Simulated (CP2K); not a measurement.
**CH3KO (SMILES C[O][K]) at GFN2-xTB**

Aim: the vertical electron affinity of CH3KO at GFN2-xTB, from 2 runs. 

The results are computed with CP2K 2026.2.

4 further runs of the same task are left out: 3 that didn't finish, 1 set aside as unsound or not needed.

## 1. The molecule

The species is CH3KO (6 atoms), meant as a singlet with charge 0. SMILES: `C[O][K]`. The coordinates come from a PBE0-D4/def2-TZVP relaxation.

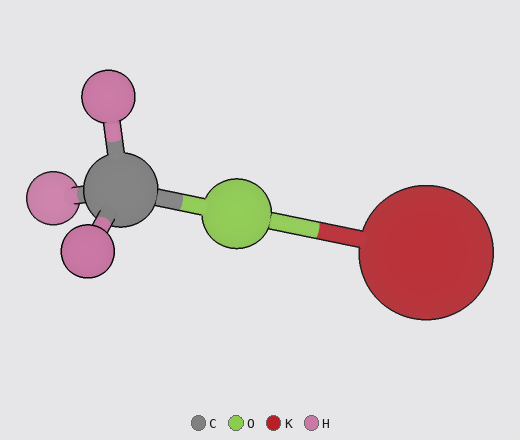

Viewed from a chosen angle; carbon grey, oxygen green, potassium red, hydrogen pink.

## 2. A single-point energy at GFN2-xTB

File molecule.pdb:

```
HETATM    1 C    MOL A   1      -0.198   0.539  -0.153  1.00  0.00           C
HETATM    2 O    MOL A   1       0.264  -0.701   0.175  1.00  0.00           O
HETATM    3 K    MOL A   1       1.020  -2.727   0.710  1.00  0.00           K
HETATM    4 H    MOL A   1      -1.211   0.755   0.249  1.00  0.00           H
HETATM    5 H    MOL A   1       0.445   1.364   0.221  1.00  0.00           H
HETATM    6 H    MOL A   1      -0.278   0.706  -1.248  1.00  0.00           H
END
```

File gas.inp:

```
&GLOBAL
   PROJECT gas
   RUN_TYPE ENERGY
   PRINT_LEVEL MEDIUM
&END GLOBAL

&FORCE_EVAL
   METHOD Quickstep
   &DFT
      &QS
         METHOD XTB
         EPS_DEFAULT 1.0E-10
         &XTB
            GFN_TYPE TBLITE
            &TBLITE
               METHOD GFN2
            &END TBLITE
            CHECK_ATOMIC_CHARGES F
         &END XTB
      &END QS
      &POISSON
         PERIODIC NONE
         POISSON_SOLVER ANALYTIC
      &END POISSON
      ! SCF settings
      &SCF
         SCF_GUESS ATOMIC
         EPS_SCF 1.0E-07
         MAX_SCF 150
         ADDED_MOS 8
         &DIAGONALIZATION
            ALGORITHM STANDARD
         &END DIAGONALIZATION
         &MIXING
            METHOD DIRECT_P_MIXING
            ALPHA 0.4
         &END MIXING
         &SMEAR ON
            METHOD FERMI_DIRAC
            ELECTRONIC_TEMPERATURE [K] 300
         &END SMEAR
      &END SCF
      ! extra output
      &PRINT
         &MOMENTS
            PERIODIC F
            REFERENCE COM
            MAX_MOMENT 1
         &END MOMENTS
         &MO ON
            ENERGIES T
            OCCUPATION_NUMBERS T
            NDIGITS 6
            &EACH
               QS_SCF 0
            &END EACH
            ADD_LAST NUMERIC
         &END MO
         &HIRSHFELD OFF
         &END HIRSHFELD
      &END PRINT
   &END DFT
   &SUBSYS
      &CELL
         ABC 18.2 20.1 18
         PERIODIC NONE
      &END CELL
      &TOPOLOGY
         COORD_FILE_NAME molecule.pdb
         COORD_FILE_FORMAT PDB
         CONN_FILE_FORMAT OFF
         &CENTER_COORDINATES
         &END CENTER_COORDINATES
      &END TOPOLOGY
   &END SUBSYS
&END FORCE_EVAL
```

The run is started by

```bash
$ OMP_NUM_THREADS=1 cp2k.psmp -i gas.inp > gas.out 2>&1
```

Output:

```text
CP2K| version string:                                       CP2K version 2026.2
 CP2K| Input file name                                                   gas.inp

 GLOBAL| Basis set file name                                           BASIS_SET
 GLOBAL| Potential file name                                           POTENTIAL
 GLOBAL| Coordinate file name                                       molecule.pdb
 GLOBAL| Method name                                                        CP2K
 GLOBAL| Project name                                                        gas
 GLOBAL| Run type                                                         ENERGY
 GLOBAL| FFT library                                                       FFTW3
 GLOBAL| Diagonalization library                                       ScaLAPACK
 GLOBAL| Global print level                                               MEDIUM
 GLOBAL| Total number of message passing processes                             1
 GLOBAL| Number of threads for this process                                    1
 GLOBAL| CPU model name           Intel(R) Xeon(R) Platinum 8259CL CPU @ 2.50GHz

 CELL| Volume [angstrom^3]:                                          6584.760000
 CELL| Vector a [angstrom]:      18.200     0.000     0.000   |a| =    18.200000
 CELL| Vector b [angstrom]:       0.000    20.100     0.000   |b| =    20.100000
 CELL| Vector c [angstrom]:       0.000     0.000    18.000   |c| =    18.000000
 CELL| Angle (b,c), alpha [degree]:                                    90.000000
 CELL| Angle (a,c), beta  [degree]:                                    90.000000
 CELL| Angle (a,b), gamma [degree]:                                    90.000000
 CELL| Numerically orthorhombic:                                             YES
 CELL| Periodicity                                                          NONE

                  #####   #####        #     #   #     #       #
                 #     # #     #      #    ##### #     #   # #####  ####
                 #     # #           #       #   ###   #       #   #    #
                 #     #  #####     #        #   #  #  #   #   #   ######
                 #   # #       #   #         #   #   # #   #   #   #
                 #    #  #     #  #          #   #  #  # # #   #    #   #
                  #### #  #####  #           #   ###   ##  #   #     ###

                                   GFN2-xTB
                                 Version 0.0

 xTB| Parameter file                                             xTB1_parameters
 xTB| Basis expansion STO-NG                                                   6
 xTB| Basis expansion STO-NG for Hydrogen                                      4
 xTB| Repulsive pair potential accuracy                               0.1000E-09
 xTB| Repulsive enhancement factor                                      0.000000
 xTB| Halogen interaction potential                                            T
 xTB| Halogen interaction potential cutoff radius                         20.000
 xTB| Nonbonded interactions                                                   F
 xTB| vdW potential type:                                              DFTD3(BJ)
 xTB| D3 Dispersion: Parameter                                         dftd3.dat
 xTB| Huckel constants ks kp kd                        1.850     2.250     2.000
 xTB| Huckel constants ksp k2sh                                  2.080     2.850
 xTB| Mataga-Nishimoto exponent                                            2.000
 xTB| Repulsion potential exponent                                         1.500
 xTB| Coordination number scaling kcn(s) kcn(p) kc     0.006    -0.003    -0.005
 xTB| Electronegativity scaling                                           -0.007
 xTB| Halogen potential scaling kxr kx2                          1.300     0.440
 xTB| SCC mixer:                                                       AUTO
 xTB| tblite accuracy:                                                 1.000E+00
 xTB| tblite SCC mixer damping:                                            0.400
 xTB| tblite SCC mixer iterations:                                           250
 xTB| tblite SCC mixer memory:                                               250
 xTB| tblite SCC mixer solver:                                         GVD
 xTB| tblite SCC mixer omega0:                                         1.000E-02
 xTB| tblite SCC mixer min weight:                                     1.000E+00
 xTB| tblite SCC mixer max weight:                                     1.000E+05
 xTB| tblite SCC mixer weight factor:                                  1.000E-02

 ATOMIC KIND INFORMATION

  1. Atomic kind: C                                     Number of atoms:       1

     Orbital Basis Set                                                 C _STO-4G

       Number of orbital shell sets:                                           2
       Number of orbital shells:                                               2
       Number of primitive Cartesian functions:                                8
       Number of Cartesian basis functions:                                    4
       Number of spherical basis functions:                                    4
       Norm type:                                                              3

     AE Potential information for                                         Carbon
       Gaussian exponent of the core charge distribution:               3.373250
       Electronic configuration (s p d ...):                       2   2   0   0

  2. Atomic kind: O                                     Number of atoms:       1

[... 115 lines left out ...]
  Step     Update method      Time    Convergence         Total energy    Change
[... 34 lines left out ...]
    34 TBLite/Diag 0.40E+00    0.0     0.00000369        -7.9137477523  5.01E-12
    35 TBLite/Diag 0.40E+00    0.0     0.00000404        -7.9137477523 -5.02E-12
    36 TBLite/Diag 0.40E+00    0.0     0.00000009        -7.9137477523 -9.77E-15

  *** SCF run converged in    36 steps ***

  Core Hamiltonian energy:                                     -8.08826556984738
  Repulsive potential energy:                                   0.05606098453659
  Electrostatic energy:                                         0.12167128032449
  Self-consistent dispersion energy:                           -0.00195966797899
  Non-self consistent dispersion energy:                        0.00000005434363
  Correction for halogen bonding:                               0.00000000000000
  Electronic entropic energy:                                  -0.00125483366941
  Fermi energy:                                                -0.29738964394818

  Total energy:                                                -7.91374775229108
  Total energy (extrapolated to T->0):                         -7.91312033545637

 MULLIKEN POPULATION ANALYSIS

  # Atom   Element   Kind        Atomic population                    Net charge
       1     C          1                 3.879999                      0.120001
       2     O          2                 6.696483                     -0.696483
       3     K          3                 0.312622                      0.687378
       4     H          4                 1.037060                     -0.037060
       5     H          4                 1.036950                     -0.036950
       6     H          4                 1.036887                     -0.036887
 # Total charge                          14.000000                     -0.000000

 TB_DIPOLE| Dipole type                                             non-periodic
 TB_DIPOLE| Ref. Point [Bohr]      18.47293730      17.35562648      18.26866289
 TB_DIPOLE| Moment [a.u.]           1.00568326      -2.69472468       0.71135821
 TB_DIPOLE| Moment [Debye]          2.55619163      -6.84930629       1.80809205
 TB_DIPOLE| Derivative [a.u.]       0.00000000       0.00000000       0.00000000

 MO| EIGENVALUES AND OCCUPATION NUMBERS
 MO|
 MO|  Index      Eigenvalue [a.u.]        Eigenvalue [eV]             Occupation
 MO|      1              -0.576553             -15.688798               2.000000
 MO|      2              -0.525867             -14.309570               2.000000
 MO|      3              -0.437539             -11.906038               2.000000
[... 11 lines of this table left out ...]
 MO|     15               0.304292               8.280219               0.000000
 MO| Sum:                                                              14.000000
 MO| E(Fermi):           -0.297390 a.u.         -8.092384 eV

 ENERGY| Total FORCE_EVAL ( QS ) energy [hartree]             -7.913747752291076

 MEMORY| Estimated peak process memory [MiB]                                 188

 -------------------------------------------------------------------------------
 ----                             MULTIGRID INFO                            ----
 -------------------------------------------------------------------------------
 total grid count     :           756              cutoff [a.u.]            1.00

 -------------------------------------------------------------------------------
 -                                                                             -
 -                                T I M I N G                                  -
 -                                                                             -
 -------------------------------------------------------------------------------
 SUBROUTINE                       CALLS  ASD         SELF TIME        TOTAL TIME
                                MAXIMUM       AVERAGE  MAXIMUM  AVERAGE  MAXIMUM
 CP2K                                 1  1.0    0.005    0.005    0.117    0.117
 qs_energies                          1  2.0    0.000    0.000    0.104    0.104
 scf_env_do_scf                       1  3.0    0.000    0.000    0.099    0.099
 scf_env_do_scf_inner_loop           36  4.0    0.009    0.009    0.099    0.099
 qs_scf_new_mos                      36  5.0    0.001    0.001    0.075    0.075
 calculate_dm_sparse                 37  6.0    0.000    0.000    0.039    0.039
 cp_dbcsr_plus_fm_fm_t               37  7.0    0.001    0.001    0.039    0.039
 dbcsr_multiply_generic              37  8.0    0.002    0.002    0.028    0.028
 copy_dbcsr_to_fm                    73  6.5    0.001    0.001    0.019    0.019
 dbcsr_complete_redistribute        147  8.2    0.006    0.006    0.017    0.017
 make_m2s                            74  9.0    0.001    0.001    0.016    0.016
 qs_diis_b_step                      35  6.0    0.001    0.001    0.013    0.013
 eigensolver                         37  6.0    0.001    0.001    0.011    0.011
 qs_ks_update_qs_env                 36  5.0    0.000    0.000    0.010    0.010
 rebuild_ks_matrix                   36  6.0    0.000    0.000    0.009    0.009
 -------------------------------------------------------------------------------

 -------------------------------------------------------------------------------
```

Run time: 1.1 s. Hardware: 1 thread of Intel Xeon Platinum 8259CL at 2.50GHz (Skylake/Cascade Lake), shared host; peak memory 0.19 GiB.

(Part 1 of 2 ends here.)
